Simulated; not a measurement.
# Scatterers in a linear Na chain, part 2 of 6

Aim: how strongly do single defects scatter electrons in this chain?

DFT LDA, plane waves, PAW; relaxation of a chain's period (the session's first sound run).

So far. Step 2 (The relaxed wire): The cell's length comes to 3.260 Å with no moment.

**3. The wire at its relaxed period**

This step: DFT LDA, plane waves, PAW; channels and complex bands of a perfect chain.

At the relaxed period the Bloch states of the perfect chain are found at each energy: those that move forward count the open channels, and those that decay describe how a disturbance dies away inside the wire itself. An energy step of 0.035 eV is under the 0.039 eV that the program asks for its thermal average at 300 K.

Contents of input.yaml:

```yaml
crystal:
  lattice:
    - [7.5, 0.0, 0.0]
    - [0.0, 7.5, 0.0]
    - [0.0, 0.0, 3.2597363762]
  atoms:
    - { symbol: Na, position: [0.5, 0.5, 0.0] }
kpoints:
  mp_grid: { grid: [1, 1, 25] }
scf:
  occupations: { method: fermi_dirac, width: 0.05 }
hamiltonian:
  xc: lda
output:
  transmission:
    e_range: [-2, 2]
    de: 0.035
    kmesh: [1, 1]
    reduced_basis: true
    leads: [[0, 0]]
```

Command:

```console
$ dft run input.yaml --threads 4 --pin off --max-ram 8192MiB --backend cpu --events-out ev --progress --plain --runs-dir out
```

Numbers of over 12 decimals in the logs are rounded to 6 here.

Log:

```text
[...]
Crystal: 1 atoms, lattice volume = 183.360 Å³
Basis set: ecut = 420 eV, 3587 PW (Γ)
Bands: 9, of which v1, the nominal top of the filled ones, is band 5 counted from 1 (4 counted from 0)
Symmetry: 16 space group operations
[...]
k-points: 13 of 25
[...]
SCF iter   1: F=—  HF=-1466.058561 eV  |F-HF|=—  |Δ(HF+E_count)|=         —  Δρ=2.65e-3  dr2=1.62e-2  ethr=1.77e-3  ⟨swp⟩=4.9  Hψ=727  notcnv=0
[...]
SCF iter   6: F=-1466.059287 eV  HF=-1466.059287 eV  |F-HF|=2.61e-11  |Δ(HF+E_count)|=   1.77e-9  Δρ=1.46e-7  dr2=5.78e-11  ethr=1.04e-10  ⟨swp⟩=2.2  Hψ=377  notcnv=0
SCF 1 converged in 6 iterations: F = -1466.059287 eV  dr2 = 5.78e-11
[...]
transmission: 5 of 30 steps passed
transmission: 10 of 30 steps passed
[...]
transmission: 30 of 30 steps passed
SCF converged after 6 iterations
Free energy (F): -1466.059287 eV
[...]
Internal energy: -1466.054239 eV  (E = F + TS)
E sigma→0 (E₀):  -1466.056763 eV
Entropy (-TS):   -0.005049 eV (-5.049 meV/atom)
Fermi energy:    -2.340176 eV
[...]
--- Band table (eV; the first three rows and the last of 13) ---
[...]
--- Transmission ---
  basis      : 497 plane waves across, 5 finite elements along
  points     : 1, standing for a mesh of 1 x 1
  filling    : by the input's occupations and mesh, since the crystals that have channels conduct as metals do. If one of these is a semiconductor, that mesh has misplaced its level
  energies   : 115 from -2.000000 to 1.990000 eV about the Fermi level, 0.035000 eV apart; the leads are filled to 0.000000 eV, and channels, transmission and decay are at -0.005000 eV
  crystal 0  : Na1, at the sites [0, 0], period 3.2597 Å: whole cells are its period
    offset         : up to 0.0000 Å between an atom of the period and one for which it stands
    filled         : 16.9 meV under the level at which it is neutral
    channels       : 1.000000e0 a spin
    conductance    : 1.3774e14 S/m² at 300 K; may be off by some 0.0 % by where its bands' edges are placed, 0.0 % from the distance to neutral
```

The job ended after 4.2 s (4 threads of Intel Xeon Platinum 8488C (Sapphire Rapids), shared host; peak memory 0.44 GiB; 14 s of CPU time).

Numbers from this step:

```yaml
energy_at_zero_smearing: -1466.0568 eV
channels_at_the_energy_nearest_the_fermi_level_one_spin: 1
conductance_of_the_lead_as_this_run_defines_it: 1.0000 G₀
band_gap: 0 eV
```

Table of open channels of the lead, one spin by energy, zero at the Fermi level:

| energy (eV) | open channels of the lead, one spin |
| --- | --- |
| -0.9850 | 0 |
| -0.7400 | 1 |
| -0.4950 | 1 |
| -0.2500 | 1 |
| -0.0050 | 1 |
| 0.2400 | 1 |
| 0.4850 | 1 |
| 0.7650 | 1 |
| 1.0100 | 1 |
| 1.2550 | 1 |
| 1.5000 | 1 |
| 1.7450 | 1 |

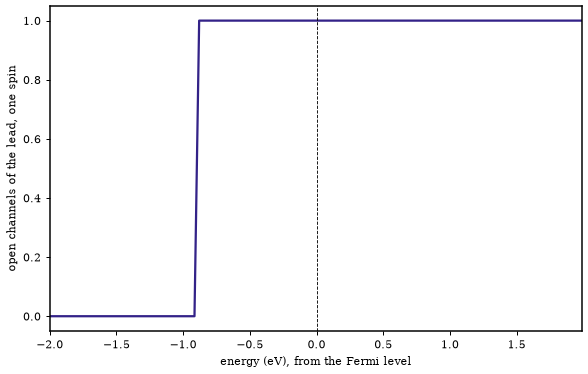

Open channels of the lead, one spin, plotted against energy.

The slowest values at each energy, most degenerate partners merged, listed up to 1.5 1/Å. Im kz of the slowest decaying states against energy, zero at the Fermi level:

| energy (eV) | decay 1 (Å⁻¹) | decay 2 (Å⁻¹) | decay 3 (Å⁻¹) | decay 4 (Å⁻¹) |
| --- | --- | --- | --- | --- |
| -2.000 | 0.531 | 1.08 | 1.10 | 1.19 |
| -1.510 | 0.399 | 1.02 | 1.04 | 1.13 |
| -0.985 | 0.162 | 0.942 | 0.981 | 1.07 |
| -0.495 | 0.867 | 0.917 | 1.01 | 1.24 |
| -0.005 | 0.785 | 0.848 | 0.940 | 1.19 |
| 0.485 | 0.694 | 0.773 | 0.869 | 1.13 |
| 1.010 | 0.580 | 0.681 | 0.786 | 1.07 |
| 1.500 | 0.449 | 0.583 | 0.699 | 1.01 |

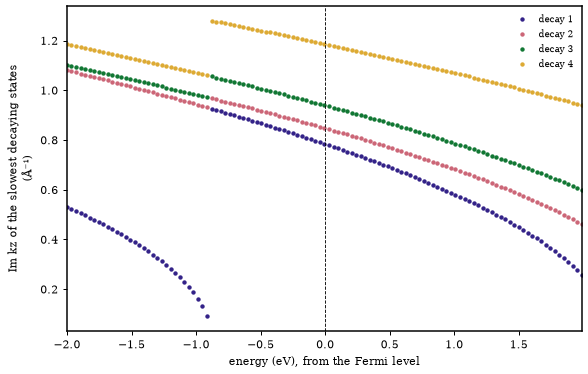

Im kz of the slowest decaying states against energy.

By hand: the program gives 1.3774 × 10^14 S/m² over the cell's cross-section of 56.25 Å² = 5.625 × 10^-19 m², so one cell conducts 7.748 × 10^-5 S. Divided by G0 = 2e²/h = 7.748 × 10^-5 S this is 1.000 G0, a resistance of 12.9 kΩ.

At the computed energy nearest the Fermi level there are 1 channel a spin, and the thermal average gives 1.000 G₀.

**4. Relaxing the junction, 13 atoms, spin none, defect Li placed at the side, top site**

This step: DFT LDA, plane waves, PAW; relaxation of a junction in a chain, ends held.

System of this step: linear Na chain, Li placed at the side, top site. The cell holds 13 atoms: 12 Na and 1 Li. Its edges and angles: a = 7.500 Å, b = 7.500 Å, c = 39.117 Å, α = 90.0°, β = 90.0°, γ = 90.0°. Regions: held atoms, 7 atoms (7 Na); free atoms, 6 atoms (5 Na and 1 Li). Vacuum lies along a and b. The structure's axis is c.

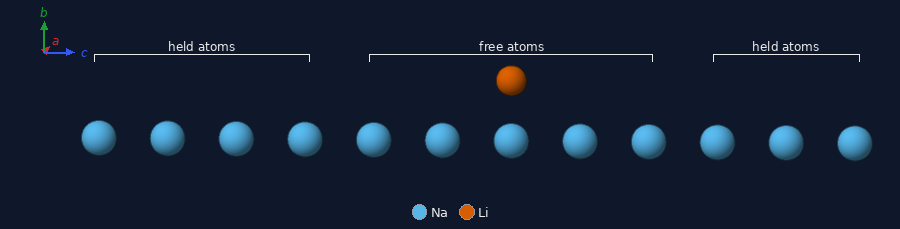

The cell of this step (sodium blue, lithium orange).

6 atoms at the defect are free to relax, while 7 stay where the perfect chain has them, so that the ends still repeat as a lead.

Contents of input.yaml:

```yaml
crystal:
  lattice:
    - [7.5, 0.0, 0.0]
    - [0.0, 7.5, 0.0]
    - [0.0, 0.0, 39.1168365149]
  atoms:
    - { symbol: Na, position: [0.5, 0.5, 0.0] }
    - { symbol: Na, position: [0.5, 0.5, 0.083333333] }
    - { symbol: Na, position: [0.5, 0.5, 0.166666667] }
    - { symbol: Na, position: [0.5, 0.5, 0.25] }
    - { symbol: Na, position: [0.5, 0.5, 0.333333333] }
    - { symbol: Na, position: [0.5, 0.5, 0.416666667] }
    - { symbol: Na, position: [0.5, 0.5, 0.5] }
    - { symbol: Na, position: [0.5, 0.5, 0.583333333] }
    - { symbol: Na, position: [0.5, 0.5, 0.666666667] }
    - { symbol: Na, position: [0.5, 0.5, 0.75] }
    - { symbol: Na, position: [0.5, 0.5, 0.833333333] }
    - { symbol: Na, position: [0.5, 0.5, 0.916666667] }
    - { symbol: Li, position: [0.5, 0.88024, 0.5] }
kpoints:
  mp_grid: { grid: [1, 1, 2] }
scf:
  occupations: { method: fermi_dirac, width: 0.05 }
hamiltonian:
  xc: lda
relax:
  constraints: [{ sites: [0, 1, 2, 3, 9, 10, 11] }]
  f_tol: 0.03
  max_steps: 40
```

Log:

```text
[...]
Crystal: 13 atoms, lattice volume = 2200.322 Å³
Basis set: ecut = 420 eV, 43115 PW (Γ)
Bands: 69, of which v1, the nominal top of the filled ones, is band 56 counted from 1 (55 counted from 0)
Symmetry: 4 space group operations
[...]
k-points: 2
[...]
SCF iter   1: F=—  HF=-17793.758871 eV  |F-HF|=—  |Δ(HF+E_count)|=         —  Δρ=3.00e-3  dr2=2.36e0  ethr=1.77e-3  ⟨swp⟩=23.0  Hψ=862  notcnv=0  defer=1
[...]
SCF iter   6: F=-17793.564820 eV  HF=-17793.564821 eV  |F-HF|=7.54e-7  |Δ(HF+E_count)|=   2.37e-6  Δρ=1.05e-5  dr2=2.89e-6  ethr=2.03e-8  ⟨swp⟩=5.0  Hψ=400  notcnv=0
SCF 1 converged in 6 iterations: F = -17793.564820 eV  dr2 = 2.89e-6
[...]
relax step   1: F+E_penalty+E_count = -17793.56481985 eV  Δ(F+E_penalty+E_count) = +0.000e0 eV  max|allowed force component| = 3.288e-1 eV/Å  Δτ_max = 0.0000 Å  (6 SCF iters, dr2 threshold 2.25e-5 eV, accepted)
[...]
SCF iter   4: F=-17793.609492 eV  HF=-17793.609493 eV  |F-HF|=1.23e-6  |Δ(HF+E_count)|=   7.99e-7  Δρ=8.15e-6  dr2=1.45e-6  ethr=6.09e-9  ⟨swp⟩=5.0  Hψ=494  notcnv=0
SCF 2 converged in 4 iterations: F = -17793.609492 eV  dr2 = 1.45e-6
relax step   2: F+E_penalty+E_count = -17793.60949212 eV  Δ(F+E_penalty+E_count) = -4.467e-2 eV  max|allowed force component| = 2.617e-1 eV/Å  Δτ_max = 0.1575 Å  (4 SCF iters, dr2 threshold 6.76e-6 eV, accepted)
SCF iter   1: F=—  HF=-17793.672632 eV  |F-HF|=—  |Δ(HF+E_count)|=         —  Δρ=4.88e-4  dr2=4.99e-3  ethr=7.23e-5  ⟨swp⟩=6.5  Hψ=452  notcnv=0  defer=3
[...]
SCF iter   4: F=-17793.671827 eV  HF=-17793.671828 eV  |F-HF|=1.79e-6  |Δ(HF+E_count)|=   3.96e-6  Δρ=9.74e-6  dr2=2.02e-6  ethr=3.86e-9  ⟨swp⟩=5.0  Hψ=472  notcnv=0
SCF 3 converged in 4 iterations: F = -17793.671827 eV  dr2 = 2.02e-6
relax step   3: F+E_penalty+E_count = -17793.67182670 eV  Δ(F+E_penalty+E_count) = -6.233e-2 eV  max|allowed force component| = 1.664e-1 eV/Å  Δτ_max = 0.1933 Å  (4 SCF iters, dr2 threshold 4.28e-6 eV, accepted)
[... from here on, the SCF cycles and remarks between the steps are left out ...]
relax step   4: F+E_penalty+E_count = -17793.73798424 eV  Δ(F+E_penalty+E_count) = -6.616e-2 eV  max|allowed force component| = 1.011e-1 eV/Å  Δτ_max = 0.1945 Å  (4 SCF iters, dr2 threshold 1.12e-5 eV, accepted)
relax step   5: F+E_penalty+E_count = -17793.80645485 eV  Δ(F+E_penalty+E_count) = -6.847e-2 eV  max|allowed force component| = 8.726e-2 eV/Å  Δτ_max = 0.1952 Å  (4 SCF iters, dr2 threshold 3.77e-6 eV, accepted)
relax step   6: F+E_penalty+E_count = -17793.85665076 eV  Δ(F+E_penalty+E_count) = -5.020e-2 eV  max|allowed force component| = 5.561e-2 eV/Å  Δτ_max = 0.1942 Å  (5 SCF iters, dr2 threshold 2.81e-6 eV, accepted)
relax step   7: F+E_penalty+E_count = -17793.87853955 eV  Δ(F+E_penalty+E_count) = -2.189e-2 eV  max|allowed force component| = 4.719e-2 eV/Å  Δτ_max = 0.2000 Å  (5 SCF iters, dr2 threshold 1.26e-6 eV, accepted)
relax step   8: F+E_penalty+E_count = -17793.89559836 eV  Δ(F+E_penalty+E_count) = -1.706e-2 eV  max|allowed force component| = 1.957e-2 eV/Å  Δτ_max = 0.1952 Å  (5 SCF iters, dr2 threshold 9.04e-7 eV, accepted)
relax step   9: F+E_penalty+E_count = -17793.89559843 eV  Δ(F+E_penalty+E_count) = -7.365e-8 eV  max|allowed force component| = 1.956e-2 eV/Å  Δτ_max = 0.0000 Å  (2 SCF iters, accepted)
relax step  10: F+E_penalty+E_count = -17793.90334413 eV  Δ(F+E_penalty+E_count) = -7.746e-3 eV  max|allowed force component| = 1.881e-2 eV/Å  Δτ_max = 0.1951 Å  (6 SCF iters, accepted)
relax step  11: F+E_penalty+E_count = -17793.90657065 eV  Δ(F+E_penalty+E_count) = -3.227e-3 eV  max|allowed force component| = 2.337e-2 eV/Å  Δτ_max = 0.1951 Å  (6 SCF iters, accepted)
SCF iter   1: F=—  HF=-17793.908141 eV  |F-HF|=—  |Δ(HF+E_count)|=         —  Δρ=2.59e-4  dr2=1.77e-3  ethr=2.15e-5  ⟨swp⟩=5.5  Hψ=381  notcnv=0  defer=4
[...]
SCF iter   5: F=-17793.907568 eV  HF=-17793.907568 eV  |F-HF|=6.32e-8  |Δ(HF+E_count)|=   1.72e-8  Δρ=1.91e-6  dr2=6.16e-8  ethr=9.01e-11  ⟨swp⟩=6.0  Hψ=499  notcnv=0
SCF 12 converged in 5 iterations: F = -17793.907568 eV  dr2 = 6.16e-8
relax step  12: F+E_penalty+E_count = -17793.90756828 eV  Δ(F+E_penalty+E_count) = -9.976e-4 eV  max|allowed force component| = 1.595e-2 eV/Å  Δτ_max = 0.0818 Å  (5 SCF iters, accepted)
SCF converged after 5 iterations
Free energy (F): -17793.907568 eV
[...]
Internal energy: -17793.869770 eV  (E = F + TS)
E sigma→0 (E₀):  -17793.888669 eV
Entropy (-TS):   -0.037799 eV (-2.908 meV/atom)
Fermi energy:    -2.137825 eV
[...]
--- Forces (eV/Å), atoms counted from 1 ---
  atom   1  Na     0.00000000     0.00001122     0.00000000
  atom   2  Na     0.00000000     0.00044313    -0.00220635
  atom   3  Na    -0.00000000    -0.00531832     0.00447905
  atom   4  Na     0.00000000     0.00822943     0.12667263
  atom   5  Na     0.00000000     0.00145834    -0.00276931
  atom   6  Na     0.00000000    -0.00645616     0.00088801
  atom   7  Na     0.00000000    -0.01269046     0.00000000
  atom   8  Na     0.00000000    -0.00645616    -0.00088801
  atom   9  Na     0.00000000     0.00145834     0.00276931
  atom  10  Na     0.00000000     0.00822943    -0.12667263
  atom  11  Na     0.00000000    -0.00531832    -0.00447905
  atom  12  Na     0.00000000     0.00044313     0.00220635
  atom  13  Li     0.00000000     0.01594676     0.00000000
  max |Σ_I F_I| component: 1.96e-5 eV/Å
--- Relaxed structure (12 steps of the walk, 12 accepted, 0 SCFs on fresh bases) ---
  F+E_penalty+E_count = -17793.90756828 eV   max|allowed force component| = 1.595e-2 eV/Å
  atoms:
    - { symbol: Na, position: [0.5, 0.5, 0.0] }
    - { symbol: Na, position: [0.5, 0.5, 0.083333] }
    - { symbol: Na, position: [0.5, 0.5, 0.166666667] }
    - { symbol: Na, position: [0.5, 0.5, 0.250000] }
    - { symbol: Na, position: [0.5, 0.380804, 0.337418] }
    - { symbol: Na, position: [0.5, 0.638670, 0.413889] }
    - { symbol: Na, position: [0.5, 0.382189, 0.500000] }
    - { symbol: Na, position: [0.5, 0.638670, 0.586111] }
    - { symbol: Na, position: [0.5, 0.380804, 0.662582] }
    - { symbol: Na, position: [0.5, 0.5, 0.750000] }
    - { symbol: Na, position: [0.5, 0.5, 0.833333] }
    - { symbol: Na, position: [0.5, 0.5, 0.916666667] }
    - { symbol: Li, position: [0.5, 0.791841, 0.500000] }
```

Elapsed: 26 s, on 4 threads; peak memory 1.7 GiB.

The steps of the relaxation:

| step | energy less that of the first step (eV) | largest force component (eV/Å) |
| --- | --- | --- |
| 1 | 0.0000 | 0.3288 |
| 2 | -0.0447 | 0.2617 |
| 3 | -0.1070 | 0.1664 |
| 4 | -0.1732 | 0.1011 |
| 5 | -0.2416 | 0.0873 |
| 6 | -0.2918 | 0.0556 |
| 7 | -0.3137 | 0.0472 |
| 8 | -0.3308 | 0.0196 |
| 9 | -0.3308 | 0.0196 |
| 10 | -0.3385 | 0.0188 |
| 11 | -0.3418 | 0.0234 |
| 12 | -0.3427 | 0.0159 |

Forces are held to the 4 operations that the run works with; a distortion that breaks them can't arise in this run.

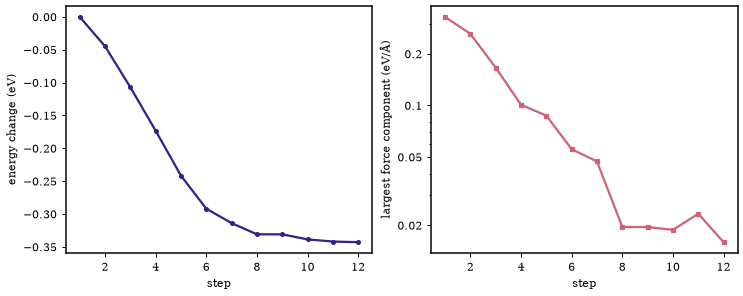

Energy and largest force along the relaxation.

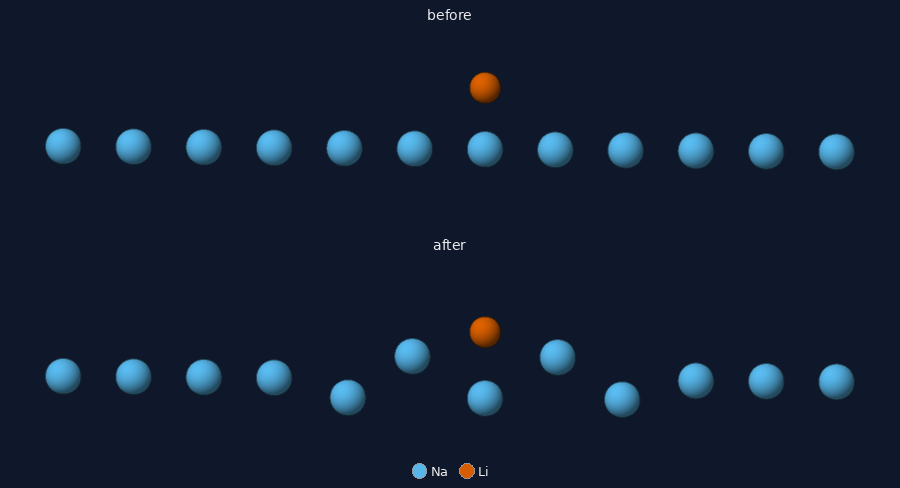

Before and after, at one scale.

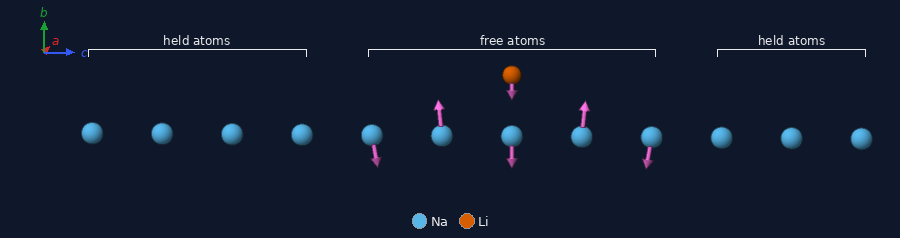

Displacements in the relaxation, exaggerated; the longest in the cell stands for 1.05 Å.

The atoms that moved most (Å):

| atom | dx | dy | dz | length |
| --- | --- | --- | --- | --- |
| Na8 | 0.000 | 1.040 | 0.109 | 1.046 |
| Na6 | 0.000 | 1.040 | -0.109 | 1.046 |
| Na9 | 0.000 | -0.894 | -0.160 | 0.908 |
| Na5 | 0.000 | -0.894 | 0.160 | 0.908 |
| Na7 | 0.000 | -0.884 | 0.000 | 0.884 |
| Li13 | 0.000 | -0.663 | 0.000 | 0.663 |

This step gave:

```yaml
energy_at_zero_smearing: -17793.8887 eV
```

The largest force component on a free atom ends at 0.016 eV/Å, under the limit of 0.03. Li ends nearest to Na at 3.07 Å. 5 atoms of the wire itself, hydrogen apart, moved by over 0.45 Å, up to 1.05 Å.

(Part 2 of 6 ends here.)

[Logs are printed without paths, hosts, clocks, repeated set-up lines and the standing remarks that a program may print on its own settings, such as how far it seeks lower states.]

[Hosts, paths, dates, database ids (printed as entryN), source tags and the programs' standing remarks are cut or masked in the printed files.]
